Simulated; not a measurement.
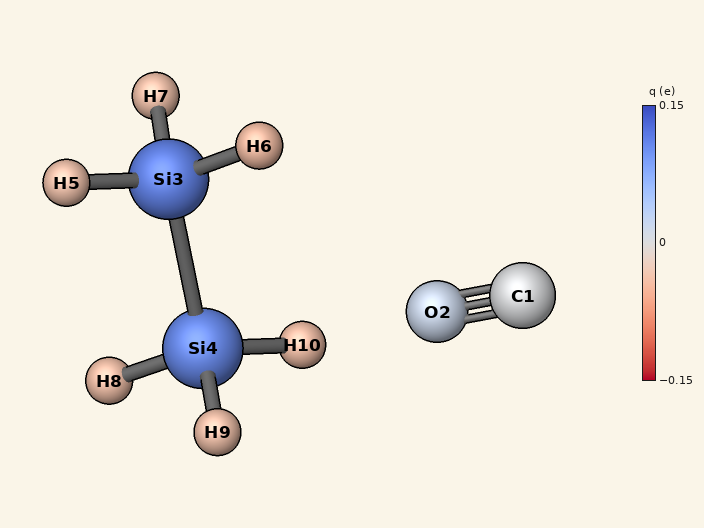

Atoms are coloured by their Mulliken charges. The geometry was computed by an optimisation with PBE-D4/def2-SVP. No frequency run is at hand to confirm it as a minimum. Level of theory: RKS PBE-D4/def2-SVP.

Which atom carries the highest charge (most positive or least negative)?

Si3 (0.11 e).

And the lowest?

H5, H6, H7, H8, H9, H10 (−0.04 e).

List the Mulliken charges.

```csv
atom,value (e)
C1,0.00
O2,0.02
Si3,0.11
Si4,0.10
H5,−0.04
H6,−0.04
H7,−0.04
H8,−0.04
H9,−0.04
H10,−0.04
```

Mulliken values depend strongly on the basis set and can even reverse the polarity of a bond.

Run time: the run behind this (10 atoms in its input) took 18 s on 4 threads of Arm Neoverse V2. The host was shared, so the time is rough. The program was a development build.
